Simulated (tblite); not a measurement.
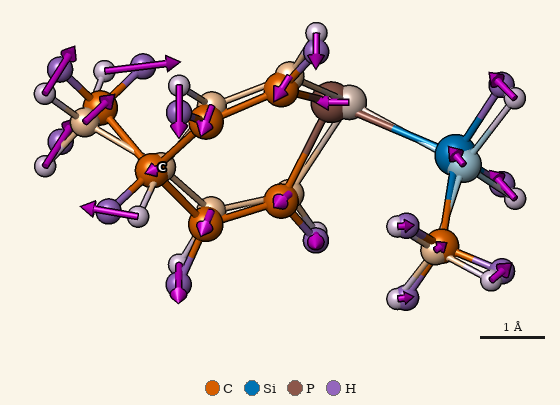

A relaxation of C₇H₁₃PSi. The starting structure is drawn faded, the final one solid; purple arrows show the displacements, 2 times their true length. The two geometries are superimposed by the best rigid fit.

The picture is a ball-and-stick view, seen from a free direction.

Level of theory: GFN2-xTB geometry optimisation, gas phase in tblite 0.8.0. 

### Which element moves most?

Hydrogen: up to 0.62 Å, against 0.38 Å for carbon.

### Describe the change and its energy.

The energy falls by 5.96 kcal/mol in 93 geometry steps. The largest move after the best rigid fit is that of an H atom, 0.62 Å. By element the largest moves are H 0.62 Å, C 0.38 Å, P 0.29 Å, Si 0.23 Å. Near-neighbour distances that change, for instance: C–Si 1.846 → 1.905 Å, C–P 1.849 → 1.804 Å, P–Si 2.214 → 2.255 Å, H–Si 1.503 → 1.468 Å. Among the angles between lasting bonds that change: C–C–C 129.0° → 123.8°, C–P–C 101.9° → 96.9°, C–C–C 128.4° → 123.7°. Among other motions, torsion angles change about C–C by about 25°, C–C by about 25°.

The GFN2-xTB geometry optimisation behind this (22 atoms in its input) took 1.1 s on one thread of Arm Neoverse V1, with a peak memory of 0.18 GiB. The host was shared with other jobs.
